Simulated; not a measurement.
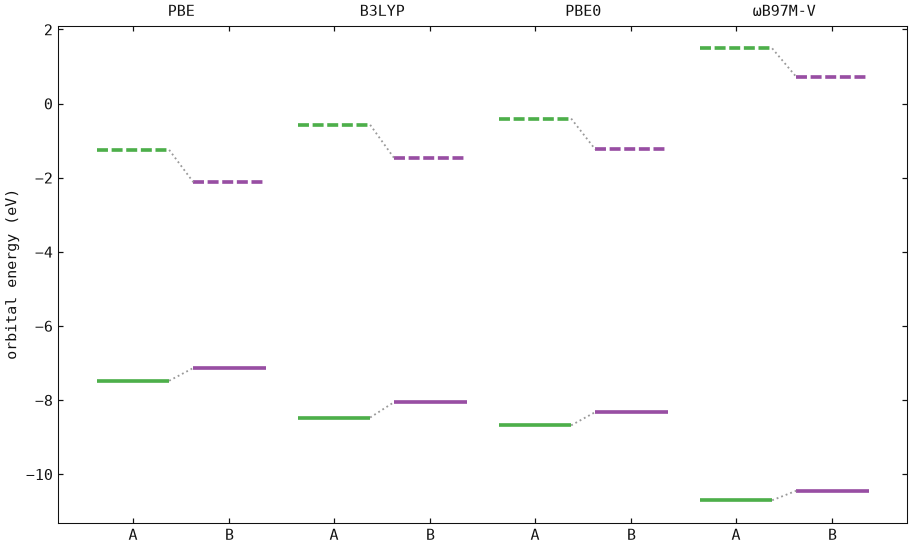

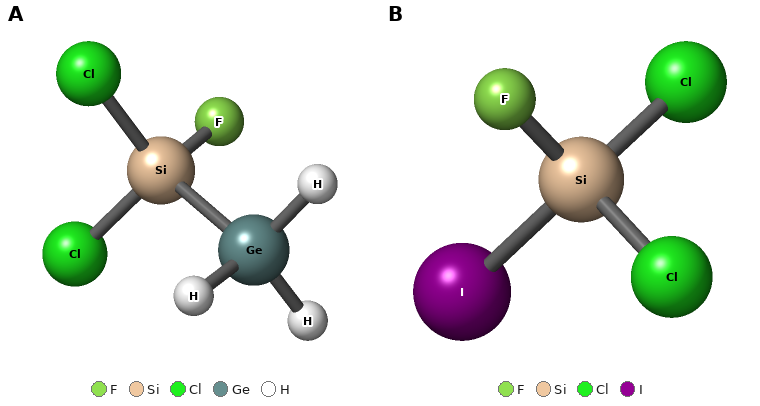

One change: A, GeSiH₃Cl₂F (SMILES F[Si](Cl)(Cl)[GeH3]), becomes B, SiICl₂F (SMILES F[Si](Cl)(Cl)I). GeH₃ on Si is replaced by I. HOMO (solid) and LUMO (dashed) computed in def2-TZVPP at PBE0-D4/def2-TZVP geometries, both minima by their frequencies, gas phase. Empty levels above zero depend strongly on the basis.

What does the change do to HOMO and LUMO?

PBE: the HOMO rises by 0.34 eV, the LUMO falls by 0.87 eV, and the separation goes from 6.23 to 5.02 eV. B3LYP: the HOMO rises by 0.42 eV, the LUMO falls by 0.90 eV, and the separation goes from 7.90 to 6.57 eV. PBE0: the HOMO rises by 0.36 eV, the LUMO falls by 0.83 eV, and the separation goes from 8.28 to 7.09 eV. ωB97M-V: the HOMO rises by 0.26 eV, the LUMO falls by 0.77 eV, and the separation goes from 12.19 to 11.17 eV.

Do the functionals agree on the effect?

They agree on the direction for both levels; the HOMO shift lies between 0.26 and 0.42 eV and the LUMO shift between −0.90 and −0.77 eV, while the separations themselves differ by up to 6.2 eV between functionals.

Known limits of this run: core potentials past krypton; spin-orbit coupling is left out, and with I it can shift these values.
